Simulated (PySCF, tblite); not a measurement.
# C6H11GaOS: geometry, infrared bands and NMR shifts

Wanted: the infrared bands and NMR shifts of C6H11GaOS (`CCCC1=CC=[O+][GaH2-][S]1`), by calculation.

Computed with tblite 0.8.0 and PySCF 2.14.0, with density-fitted response routines of our own, on a single molecule in the gas phase. Atoms count from 0, in the outputs and in this text.

## Step 1: The molecule as given

20 atoms, charge 0, multiplicity 1; geometry from: force field or distance geometry start.

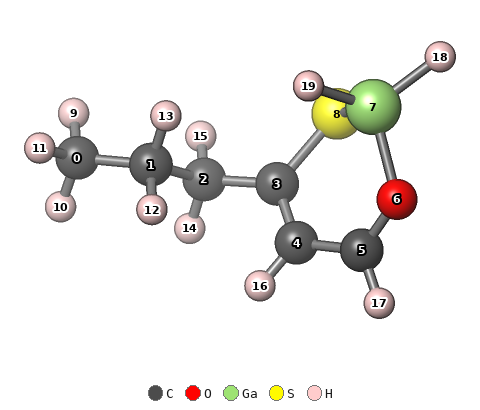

The starting geometry (carbon dark grey, oxygen red, gallium green, sulfur yellow, hydrogen pink), atoms numbered; sticks join atoms by distance.

## Step 2: Relaxing the molecule with GFN2-xTB

Job settings and geometry (Å):

```
{"job": {"kind": "relax", "xc": "GFN2-xTB", "basis": "xTB"}, "charge": 0, "multiplicity": 1}
C     -3.068900     0.513200    -0.244400
C     -1.570500     0.530800    -0.048400
C     -0.956500    -0.869200    -0.267500
C      0.529700    -0.832800    -0.112200
C      1.055400    -0.741800     1.144300
C      2.477200    -0.466400     1.452600
O      3.295000     0.111900     0.664600
Ga     2.843000     0.661200    -1.029800
S      1.533200    -1.051900    -1.596100
H     -3.328400     0.210100    -1.278500
H     -3.561400    -0.188800     0.467800
H     -3.487100     1.531200    -0.064900
H     -1.352900     0.866500     1.007600
H     -1.106100     1.250900    -0.750800
H     -1.413300    -1.590200     0.440000
H     -1.221800    -1.200300    -1.287800
H      0.387500    -0.773200     1.990900
H      2.830300    -0.734900     2.444400
H      4.137100     0.771500    -1.970200
H      1.973500     2.012800    -0.964600
```

Run with:

```sh
$ OMP_NUM_THREADS=1 python probes_run.py task.json out
```

This one command runs all jobs of the session in turn.

Log:

```text
step      E/eV     max force
  0    -734.02216    2.826
  1    -734.29639    1.348
  2    -734.39471    0.822
  3    -734.43653    0.534
  4    -734.45035    0.269
  5    -734.46311    0.243
  6    -734.47733    0.333
  7    -734.48974    0.314
  8    -734.49825    0.282
  9    -734.50418    0.213
 10    -734.50927    0.166
 11    -734.51505    0.203
 12    -734.52181    0.224
 13    -734.52922    0.200
 14    -734.53663    0.197
 15    -734.54320    0.190
 16    -734.54820    0.216
 17    -734.55155    0.192
 18    -734.55416    0.153
 19    -734.55703    0.138
 20    -734.56005    0.164
 21    -734.56288    0.187
 22    -734.56545    0.174
 23    -734.56795    0.126
 24    -734.57026    0.118
 25    -734.57215    0.109
 26    -734.57363    0.101
 27    -734.57481    0.068
 28    -734.57591    0.079
 29    -734.57710    0.090
 30    -734.57839    0.087
 31    -734.57974    0.088
 32    -734.58112    0.082
 33    -734.58260    0.086
 34    -734.58424    0.092
 35    -734.58614    0.090
 36    -734.58819    0.110
 37    -734.59017    0.106
 38    -734.59201    0.122
 39    -734.59377    0.124
 40    -734.59544    0.090
 41    -734.59716    0.089
 42    -734.59920    0.100
 43    -734.60176    0.123
 44    -734.60458    0.143
 45    -734.60701    0.115
 46    -734.60874    0.106
 47    -734.61030    0.087
 48    -734.61245    0.128
 49    -734.61550    0.149
 50    -734.61913    0.139
 51    -734.62216    0.140
 52    -734.62047    0.294
 53    -734.62689    0.151
 54    -734.62901    0.134
 55    -734.63356    0.098
 56    -734.63585    0.091
 57    -734.63807    0.110
 58    -734.63992    0.098
 59    -734.64181    0.081
 60    -734.64343    0.079
 61    -734.64453    0.075
 62    -734.64550    0.084
 63    -734.64644    0.088
 64    -734.64743    0.066
 65    -734.64831    0.080
 66    -734.64913    0.068
 67    -734.64981    0.063
 68    -734.65029    0.053
 69    -734.65060    0.036
 70    -734.65083    0.027
 71    -734.65101    0.028
 72    -734.65119    0.027
 73    -734.65138    0.028
 74    -734.65155    0.027
 75    -734.65172    0.024
 76    -734.65185    0.023
 77    -734.65194    0.020
 78    -734.65203    0.020
 79    -734.65214    0.020
 80    -734.65229    0.027
 81    -734.65245    0.033
 82    -734.65262    0.040
 83    -734.65281    0.038
 84    -734.65302    0.031
 85    -734.65324    0.035
 86    -734.65348    0.037
 87    -734.65377    0.043
 88    -734.65418    0.055
 89    -734.65471    0.055
 90    -734.65527    0.048
 91    -734.65570    0.038
 92    -734.65596    0.040
 93    -734.65616    0.040
 94    -734.65637    0.041
 95    -734.65663    0.040
 96    -734.65697    0.042
 97    -734.65736    0.041
 98    -734.65773    0.039
 99    -734.65799    0.038
100    -734.65820    0.033
101    -734.65837    0.025
102    -734.65851    0.023
103    -734.65862    0.024
104    -734.65872    0.026
105    -734.65886    0.027
106    -734.65904    0.028
107    -734.65926    0.032
108    -734.65952    0.034
109    -734.65983    0.042
110    -734.66023    0.047
111    -734.66070    0.046
112    -734.66116    0.061
113    -734.66156    0.053
114    -734.66195    0.050
115    -734.66240    0.043
116    -734.66283    0.044
117    -734.66324    0.047
118    -734.66357    0.043
119    -734.66380    0.033
120    -734.66398    0.034
121    -734.66413    0.040
122    -734.66425    0.023
123    -734.66433    0.015
124    -734.66437    0.017
125    -734.66442    0.023
126    -734.66451    0.022
127    -734.66461    0.019
128    -734.66468    0.017
129    -734.66474    0.019
130    -734.66481    0.024
131    -734.66492    0.026
132    -734.66508    0.026
133    -734.66526    0.027
134    -734.66544    0.034
135    -734.66560    0.035
136    -734.66576    0.027
137    -734.66589    0.024
138    -734.66598    0.028
139    -734.66606    0.023
140    -734.66614    0.014
141    -734.66619    0.013
142    -734.66624    0.013
143    -734.66626    0.012
144    -734.66628    0.009
```

Relaxation path: (not every step is listed)

```
step  energy from step 0 (eV)  largest force (eV/Å)
   0                   0.0000                2.8256
   1                  -0.2742                1.3483
   2                  -0.3726                0.8223
   3                  -0.4144                0.5337
   4                  -0.4282                0.2689
   5                  -0.4410                0.2427
   6                  -0.4552                0.3334
   7                  -0.4676                0.3137
   8                  -0.4761                0.2819
  21                  -0.5407                0.1869
  34                  -0.5621                0.0924
  47                  -0.5881                0.0869
  60                  -0.6213                0.0795
  73                  -0.6292                0.0280
  86                  -0.6313                0.0366
  99                  -0.6358                0.0384
 112                  -0.6390                0.0610
 125                  -0.6423                0.0228
 138                  -0.6438                0.0284
 139                  -0.6439                0.0229
 140                  -0.6440                0.0140
 141                  -0.6440                0.0135
 142                  -0.6441                0.0129
 143                  -0.6441                0.0116
 144                  -0.6441                0.0094
```

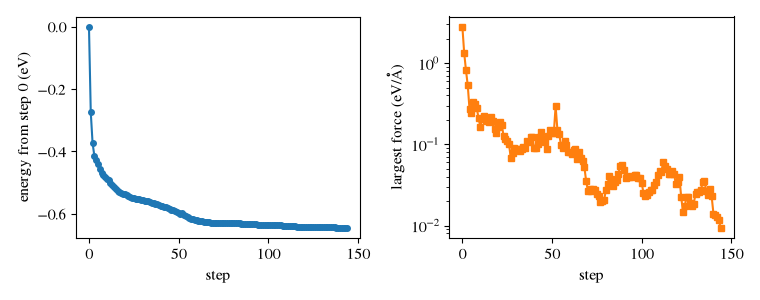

Energy and force, step by step.

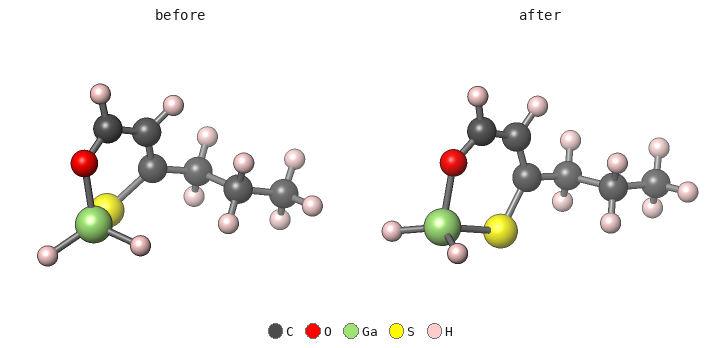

Before and after, at one scale.

Close pairs (by a distance rule), those that changed most:

```
   bond  before (Å)  after (Å)  change (Å)
 Ga7–S8       2.230      2.372      +0.142
  C3–S8       1.805      1.700      -0.105
  C4–C5       1.481      1.383      -0.098
Ga7–H19       1.608      1.546      -0.063
Ga7–H18       1.604      1.543      -0.061
 O6–Ga7       1.838      1.876      +0.038
 C1–H12       1.129      1.092      -0.037
 C0–H11       1.115      1.087      -0.028
```

The final coordinates are the input of the step that follows.

## Step 3: Infrared spectrum with GFN2-xTB

Job settings and geometry (Å):

```
{"job": {"kind": "ir", "xc": "GFN2-xTB", "basis": "xTB"}, "charge": 0, "multiplicity": 1}
C     -3.312571     0.219576    -0.106047
C     -1.819777     0.505302    -0.028940
C     -0.996946    -0.752125    -0.355988
C      0.460092    -0.446836    -0.206518
C      1.023590    -0.590183     1.057462
C      2.329228    -0.322624     1.426384
O      3.252926     0.129505     0.677962
Ga     3.438646     0.694350    -1.101084
S      1.206281     0.096530    -1.633723
H     -3.586337    -0.113319    -1.104086
H     -3.592699    -0.555071     0.604626
H     -3.880049     1.117660     0.124963
H     -1.562084     0.853534     0.973419
H     -1.553917     1.290384    -0.738610
H     -1.288183    -1.555182     0.323390
H     -1.208510    -1.053251    -1.381787
H      0.371548    -0.963200     1.835037
H      2.611273    -0.521695     2.467511
H      4.464168    -0.249456    -1.762820
H      3.638176     2.226781    -1.074187
```

Log:

```text
mode    cm-1     km/mol
  1      32.1      0.12
  2      46.4      0.69
  3      74.7      0.54
  4      79.2      1.87
  5     157.2      8.03
  6     180.5     10.57
  7     230.4      2.10
  8     238.4      1.56
  9     292.7      3.63
 10     309.9      2.80
 11     330.7     28.17
 12     357.5     13.86
 13     369.7      5.25
 14     410.6     99.92
 15     416.8     19.87
 16     493.2    167.71
 17     585.4      9.54
 18     687.2    369.18
 19     711.8     31.00
 20     769.0      2.54
 21     791.5      4.85
 22     799.0     11.12
 23     897.8      2.27
 24     899.9      4.89
 25     934.0      2.84
 26    1035.2     31.46
 27    1089.8      0.47
 28    1097.3     57.35
 29    1125.7     12.48
 30    1168.3     47.31
 31    1216.3      6.77
 32    1261.1      6.93
 33    1265.5     24.50
 34    1303.7     51.06
 35    1328.2    137.67
 36    1336.1      1.95
 37    1414.7      2.02
 38    1464.5     14.04
 39    1482.3    356.61
 40    1488.8      1.49
 41    1498.5      7.78
 42    1500.8      2.78
 43    1515.4    527.36
 44    1720.9    434.59
 45    1735.7    283.21
 46    2889.7     42.95
 47    2975.0      8.30
 48    2980.0     19.67
 49    2994.9     25.14
 50    3007.9     14.30
 51    3034.3     44.28
 52    3043.1     35.97
 53    3045.8     24.05
 54    3071.3     11.89
```

Which atoms move in the most intense modes:

| cm⁻¹ | km/mol | atoms |
| --- | --- | --- |
| 411 | 99.9 | H19 43 %, H18 36 % |
| 493 | 167.7 | H18 43 %, H19 43 % |
| 687 | 369.2 | H18 47 %, H19 47 % |
| 1328 | 137.7 | H17 55 %, O6 15 % |
| 1482 | 356.6 | C4 54 %, C3 23 % |
| 1515 | 527.4 | C5 62 %, O6 13 % |
| 1721 | 434.6 | H19 96 % |
| 1736 | 283.2 | H18 97 % |

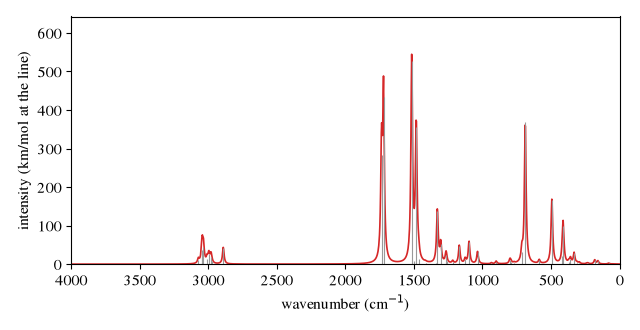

The infrared spectrum from these modes, unscaled. Lines are broadened to a width of 14 cm⁻¹ (Lorentzian).

## Step 4: NMR shieldings: PBE0/pcSseg-1

Settings changed since step 3:

```diff
@@ -1,2 +1,2 @@
-{"job": {"kind": "ir", "xc": "GFN2-xTB", "basis": "xTB"}, "charge": 0, "multiplicity": 1}
+{"job": {"kind": "nmr", "xc": "PBE0", "basis": "pcSseg-1"}, "charge": 0, "multiplicity": 1}
 C     -3.312571     0.219576    -0.106047
```

Level: GIAO PBE0/pcSseg-1 NMR shielding, non-relativistic, gas phase.

Log:

```text
coarse grid: 77184 points
cycle   1  E = -2632.3817915962  dE =  6.645e-01  |g| = 1.166e+00  |ddm| = 4.236e+00
cycle   2  E = -2632.0753816077  dE =  3.064e-01  |g| = 1.733e+00  |ddm| = 1.846e+00
cycle   3  E = -2632.5044058279  dE = -4.290e-01  |g| = 4.366e-01  |ddm| = 1.526e+00
cycle   4  E = -2632.5420498456  dE = -3.764e-02  |g| = 8.237e-02  |ddm| = 4.133e-01
cycle   5  E = -2632.5428851452  dE = -8.353e-04  |g| = 3.439e-02  |ddm| = 9.146e-02
cycle   6  E = -2632.5431732222  dE = -2.881e-04  |g| = 1.000e-02  |ddm| = 3.824e-02
cycle   7  E = -2632.5431962921  dE = -2.307e-05  |g| = 2.244e-03  |ddm| = 1.097e-02
cycle   8  E = -2632.5431975184  dE = -1.226e-06  |g| = 4.429e-04  |ddm| = 2.726e-03
final grid: 162584 points
cycle   9  E = -2632.5432067322  dE = -2.177e-08  |g| = 6.950e-04  |ddm| = 2.999e-03
cycle  10  E = -2632.5432064579  dE =  2.743e-07  |g| = 1.226e-03  |ddm| = 2.233e-03
cycle  11  E = -2632.5432068615  dE = -4.036e-07  |g| = 1.352e-04  |ddm| = 1.434e-03
cycle  12  E = -2632.5432068657  dE = -4.138e-09  |g| = 2.819e-05  |ddm| = 1.358e-04
cycle  13  E = -2632.5432068658  dE = -1.382e-10  |g| = 9.944e-06  |ddm| = 3.402e-05
converged SCF energy = -2632.5432068658

GIAO shielding tensors (ppm)
atom      isotropic    diamagn.    paramagn.     s11        s22        s33       span
  0 C      169.399     244.790     -75.391    158.877    161.670    187.650     28.773
  1 C      152.368     249.083     -96.715    138.710    148.397    169.998     31.289
  2 C      129.463     251.411    -121.948    108.635    116.172    163.581     54.946
  3 C      -33.862     262.791    -296.654   -161.461    -96.952    156.826    318.288
  4 C       67.627     258.673    -191.046    -43.536     99.570    146.848    190.384
  5 C       -1.512     247.356    -248.868    -94.377    -15.342    105.184    199.561
  6 O       36.369     402.452    -366.084   -200.314    -94.031    403.451    603.765
  7 Ga    1473.056    2636.783   -1163.727   1319.584   1405.382   1694.202    374.618
  8 S      336.544    1059.687    -723.143     44.613    380.398    584.622    540.009
  9 H       30.653      28.139       2.513     26.275     29.104     36.580     10.305
 10 H       30.758      28.544       2.214     26.402     29.096     36.777     10.375
 11 H       30.322      26.982       3.340     25.787     27.396     37.783     11.996
 12 H       30.258      33.246      -2.988     25.515     31.227     34.031      8.515
 13 H       29.867      32.515      -2.648     24.893     31.161     33.547      8.653
 14 H       29.316      34.028      -4.712     25.866     29.628     32.454      6.588
 15 H       29.124      33.450      -4.325     25.191     30.756     31.425      6.234
 16 H       25.532      35.124      -9.592     22.630     24.178     29.787      7.157
 17 H       23.295      27.317      -4.022     19.922     24.770     25.192      5.269
 18 H       26.531      28.116      -1.585     20.887     21.329     37.377     16.489
 19 H       26.568      28.453      -1.885     20.899     21.557     37.247     16.348
```

Run time: 2 min. Hardware: 1 thread of Arm Neoverse N1, shared host; peak memory 1.1 GiB.

The references, computed at this level on geometries of the same kind, shield at (ppm): 1H TMS 31.72, 13C TMS 186.9, 17O H2O 336.1, 33S CS2 504. Their shielding less the atom's gives the shift. The references are single molecules in the gas phase, so shifts against H2O, NH3, PH3, H3PO4 or CFCl3 are not on the usual liquid scales and can be off by tens of ppm. Atoms listed in one row are averaged.

```
       atoms                                            environment  σ (ppm)  δ (ppm)
          C3                             β carbon of a C=C–C=O unit    -33.9    220.8
          C5                               aldehyde carbonyl carbon     -1.5    188.4
          C4                             α carbon of a C=C–C=O unit     67.6    119.3
          C2                                        allylic sp3 CH2    129.5     57.5
          C1                                                sp3 CH2    152.4     34.6
          C0                                          methyl carbon    169.4     17.5
         H17                hydrogen on an aldehyde carbonyl carbon    23.29     8.42
         H16              hydrogen on an α carbon of a C=C–C=O unit    25.53     6.19
    H18, H19  hydrogen on a Ga bonded to O, S, in a 6-membered ring    26.55     5.17
    H14, H15                         hydrogen on an allylic sp3 CH2    29.22     2.50
    H12, H13                                 hydrogen on an sp3 CH2    30.06     1.65
H9, H10, H11                            hydrogen on a methyl carbon    30.58     1.14
          O6                         donor oxygen of a Lewis adduct     36.4    299.7
         Ga7           Ga bonded to O, S, 2 H, in a 6-membered ring     1473        –
          S8           sulfur bonded to C, Ga, in a 6-membered ring      337      167
```

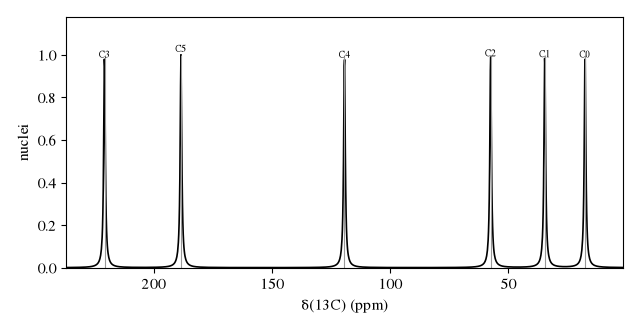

13C lines at the computed shifts, without couplings. Lines are broadened to a width of 0.81 ppm (Lorentzian).

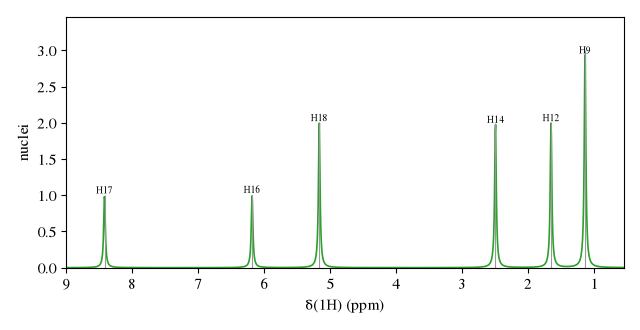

1H lines at the computed shifts, without couplings. Lines are broadened to a width of 0.03 ppm (Lorentzian).

Charges from the same density, by scheme (e):

```
atoms  Mulliken    IAO  Hirshfeld  ESP fit
   C0     -0.26  -0.42      -0.11    -0.40
   C1     -0.27  -0.24      -0.06     0.31
   C2     -0.13  -0.26      -0.07    -0.18
   C3     -0.31   0.00       0.06     0.14
   C4     -0.15  -0.29      -0.10    -0.46
   C5      0.38   0.21       0.12     0.40
   O6     -0.58  -0.44      -0.19    -0.45
  Ga7      0.71   0.48       0.31     0.77
   S8     -0.16  -0.05      -0.05    -0.26
```

Mulliken charges:

C0 -0.26; C1 -0.27; C2 -0.13; C3 -0.31; C4 -0.15; C5 0.38; O6 -0.58; Ga7 0.71; S8 -0.16; H9 0.11; H10 0.11; H11 0.12; H12 0.13; H13 0.14; H14 0.13; H15 0.14; H16 0.10; H17 0.11; H18 -0.16; H19 -0.16

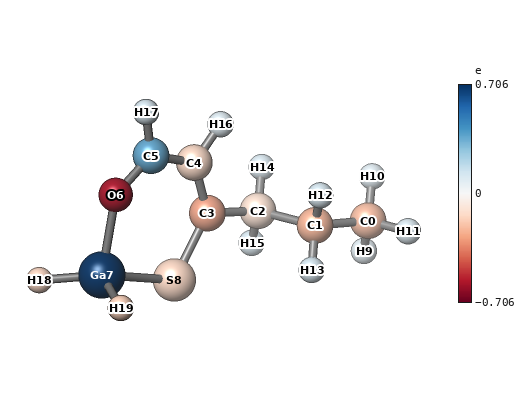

Mulliken charges, as colours on the atoms.

Mayer bond orders: C0–C1 1.07, C1–C2 0.99, C2–C3 1.07, C3–C4 1.32, C4–C5 1.39, C5–O6 1.42, O6–Ga7 0.42, Ga7–S8 0.52, S8–C3 1.43.

Ring of atoms C3, C4, C5, O6, Ga7, S8: NICS(0) 2.9, NICS(1) 0.4, NICS(1)zz 6.9 ppm (means of both faces).

## Step 5: Summary of results

| quantity | value |
| --- | --- |
| strongest single infrared mode (GFN2-xTB) | 1515 cm⁻¹, 527 km/mol |
| zero-point energy (GFN2-xTB) | 93.2 kcal/mol |
| 13C shifts against TMS (PBE0/pcSseg-1) | 220.8, 188.4, 119.3, 57.5, 34.6, 17.5 ppm |
| 1H shifts against TMS (PBE0/pcSseg-1, means over atoms taken as alike) | 8.42, 6.19, 5.17, 2.50, 1.65, 1.14 ppm |
| 17O shifts against H2O (PBE0/pcSseg-1) | 299.7 ppm |
| 33S shifts against CS2 (PBE0/pcSseg-1) | 167 ppm |
| shieldings of Ga (PBE0/pcSseg-1) | Ga7 1473.1 ppm |

In words: Relaxing lowered the energy by 0.644 eV in 144 steps; the close pair that moved most is Ga7–S8, from 2.230 to 2.372 Å. No mode is imaginary among the 54: a minimum at this level. The strongest single mode, at 1515 cm⁻¹, moves mainly C5. GFN2-xTB is a fitted tight-binding method: band positions and strengths are rough. Its intensities can rank the bands wrongly. At PBE0/pcSseg-1: Shielding is most anisotropic at O6 (span 604 ppm, paramagnetic term -366 ppm). Spin-orbit coupling is left out, which matters for shieldings and couplings at and beside the heavy atoms.
